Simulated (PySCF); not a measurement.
## C$_{3}$H$_{9}$B: NMR shielding calculation

- system: C$_{3}$H$_{9}$B (trimethylborane), SMILES CB(C)C
- method: GIAO PBE0/pcSseg-1 NMR shielding, non-relativistic, gas phase (PySCF 2.14.0)

The geometry comes from this level: GFN2-xTB, MD frame at 900 fs, 300 K. Figures and captions count atoms from 1; the log counts them from 0 in places.

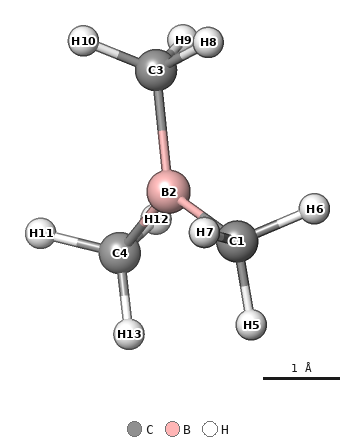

The structure (ball-and-stick view, seen at a tilt; atoms are numbered from 1 in the order of the input).

Results in brief

- outcome: converged
- total energy: −144.382780 hartree
- HOMO: −8.23 eV
- LUMO: −0.28 eV
- dipole moment: 0.06 D
- isotropic shielding, C: 165.2 to 170.7 ppm
- isotropic shielding, B: 9.9 ppm
- isotropic shielding, H: 29.9 to 31.4 ppm
- hardware: 1 CPU thread, shared host
- wall time: 6.5 s
- peak memory: 0.52 GiB

Input
```
{"job": {"kind": "nmr", "xc": "PBE0", "basis": "pcSseg-1", "pop": false}, "charge": 0, "multiplicity": 1}
C     -0.346566     1.375456     0.307454
B      1.065558     1.363575     0.906802
C      1.193312     1.500097     2.517749
C      2.344597     1.091729     0.032449
H     -0.444328     1.195155    -0.797579
H     -1.007758     0.603842     0.754502
H     -0.778616     2.331741     0.464696
H      0.156325     1.494609     2.929913
H      1.715491     0.580364     2.878004
H      1.678330     2.360596     2.902769
H      3.152090     1.782961     0.273231
H      2.726370     0.128928     0.446149
H      2.105566     1.119518    -1.034682
```

The first line tells a small driver script what to run in PySCF; the rest is the geometry in Å.

Command:
```bash
OMP_NUM_THREADS=1 python <driver script> task.json out
```

What the program printed
```
coarse grid: 9928 points
cycle   1  E = -144.2961791028  dE =  5.996e-02  |g| = 4.964e-01  |ddm| = 2.855e+00
cycle   2  E = -144.2858040018  dE =  1.038e-02  |g| = 5.348e-01  |ddm| = 8.889e-01
cycle   3  E = -144.3625549112  dE = -7.675e-02  |g| = 1.195e-02  |ddm| = 4.840e-01
cycle   4  E = -144.3625818295  dE = -2.692e-05  |g| = 8.602e-03  |ddm| = 2.280e-02
cycle   5  E = -144.3626027365  dE = -2.091e-05  |g| = 5.610e-04  |ddm| = 8.542e-03
cycle   6  E = -144.3626028012  dE = -6.476e-08  |g| = 3.267e-04  |ddm| = 8.016e-04
final grid: 93184 points
cycle   7  E = -144.3827668208  dE = -2.351e-05  |g| = 7.236e-03  |ddm| = 1.861e-02
cycle   8  E = -144.3827644057  dE =  2.415e-06  |g| = 7.890e-03  |ddm| = 1.186e-02
cycle   9  E = -144.3827804035  dE = -1.600e-05  |g| = 1.097e-04  |ddm| = 6.310e-03
cycle  10  E = -144.3827804061  dE = -2.563e-09  |g| = 6.242e-05  |ddm| = 1.826e-04
cycle  11  E = -144.3827804072  dE = -1.115e-09  |g| = 8.576e-06  |ddm| = 7.374e-05
cycle  12  E = -144.3827804072  dE = -1.944e-11  |g| = 2.007e-06  |ddm| = 9.641e-06
```

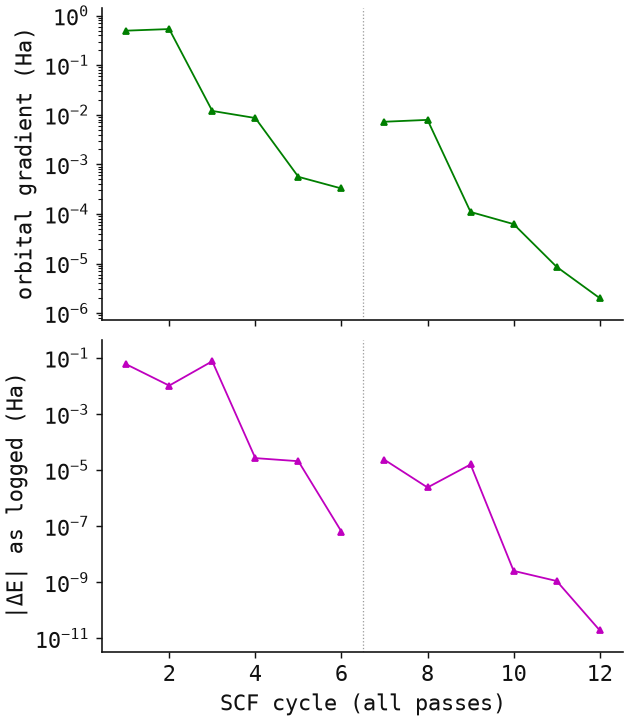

Convergence of the self-consistent field: orbital gradient and size of the energy change against the SCF cycle. The dotted line marks the change from a coarse to the final integration grid. The first 6 cycles use a coarse grid, the final grid takes over at cycle 7, and the field converges after 12 cycles in all.

```
converged SCF energy = -144.3827804072

GIAO shielding tensors (ppm)
atom      isotropic    diamagn.    paramagn.     s11        s22        s33       span
  0 C      167.293     254.068     -86.775    154.472    162.213    185.195     30.723
  1 B        9.867     188.823    -178.956    -55.783    -35.423    120.808    176.591
  2 C      170.667     254.717     -84.050    153.661    172.396    185.944     32.283
  3 C      165.240     252.097     -86.856    139.815    171.611    184.294     44.479
  4 H       29.891      32.671      -2.780     26.386     28.488     34.800      8.413
  5 H       30.158      32.494      -2.336     26.231     29.278     34.965      8.735
  6 H       31.314      31.371      -0.057     27.432     30.424     36.086      8.655
  7 H       30.184      30.953      -0.769     26.559     29.899     34.094      7.536
  8 H       30.602      30.056       0.547     26.873     29.410     35.523      8.651
  9 H       31.426      29.388       2.039     27.630     29.675     36.975      9.345
 10 H       30.255      28.404       1.851     26.701     29.344     34.721      8.020
 11 H       30.194      30.407      -0.212     26.792     29.159     34.631      7.839
 12 H       29.948      31.540      -1.591     26.247     29.315     34.283      8.036
```

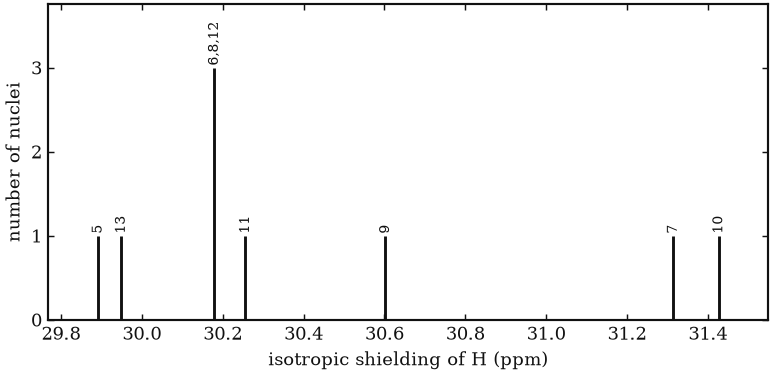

Isotropic shieldings of the hydrogen nuclei in this fixed geometry, labelled by atom number; shielding grows to the right, so chemical shift grows to the left. The least shielded is H5 (29.9 ppm), the most shielded H10 (31.4 ppm).

Hardware: one thread of Arm Neoverse V1. The machine was shared with other jobs.
